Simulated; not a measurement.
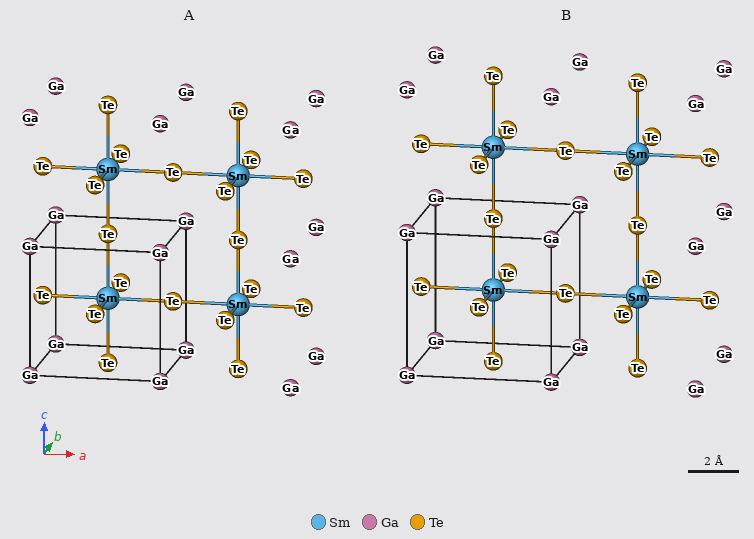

Two geometries of solid SmGaTe3 (a generated structure, set up in Pm-3m) (coarse preliminary run), drawn at one scale. One is the start of a relaxation, the other its converged end. A ball-and-stick model of the cell of the calculation, repeated 2 × 1 × 2 with one cell outlined, seen slightly off an axis.

All numbers below come from DFT PBE, scalar-relativistic, plane waves, PAW; 4f electrons in the core of a trivalent norm-conserving potential. Settings: plane-wave cutoff 690 eV; k-point mesh 4 × 4 × 4; occupations gaussian; smearing width 0.1 eV; no spin polarisation; cell and atoms relaxed; force threshold 0.04 eV/Å; at most 70 steps.

### Which one is relaxed?

Structure B is the relaxed one. The atoms keep their places relative to the cell (all moves are under 0.005 Å). The drawn cell changes as follows: a = b = c 5.410 → 5.992 Å (+10.8 %); the volume changes by +35.9 %. Among the contacts that change: Sm–Te 2.705 → 2.996 Å. The space group stays Pm-3m (No. 221). Over 4 accepted moves (6 points after the start) the energy falls by 415 meV per atom. All forces vanish by symmetry, so only the cell relaxes. Pressure: 15.31 GPa at the start and 0.01 GPa at the end. The SCF was repeated twice at an unchanged geometry on a basis and grid sized afresh for the cell, which shifted the energy by 1.9 meV per atom at most.

The PBE cell relaxation behind this (5 atoms in its input) took 3.1 min of wall time on one thread of Intel Xeon at 2.5 GHz (Skylake/Cascade Lake), with a peak memory of 0.65 GiB. Launch command: `dft run input.yaml --threads 1 --pin off --max-ram 2560MiB --backend cpu --events-out ev --progress --plain --runs-dir out`. The host was shared, and the program was a development build.
